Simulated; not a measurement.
# Work function of Al(110) under Cs

PBEsol in the unnamed code; the work function is that of the covered face.

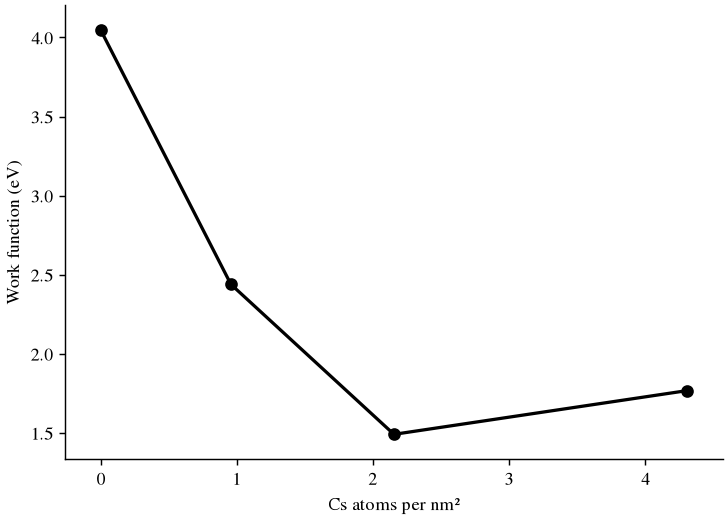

The clean face has 4.05 eV. With Cs the work function falls to 1.49 eV at 2.2 per nm², and then rises again to 1.77 eV. The change per atom is largest for the thinnest layers; as the atoms come closer their dipoles weaken each other. Whether layers this dense form on the real surface isn't tested.

Unless a measurement is named, the values are calculated.

Measured cost of this study's runs, whether or not they are used above (unnamed code, PBEsol, cutoff 420 eV), all on 4 threads of Arm Neoverse V1, shared host:

| run | formula | atoms | k-mesh | wall time |
| --- | --- | --- | --- | --- |
| relaxation of atoms | Al | 5 | 8×10×1 | 7.3 s |
| relaxation of atoms | CsAl45 | 46 | 3×4×1 | 7.8 min |
| relaxation of atoms and DOS | CsAl20 | 21 | 4×5×1 | 2.8 min |
| relaxation of atoms and DOS | CsAl10 | 22 | 4×5×1 | 3 min |
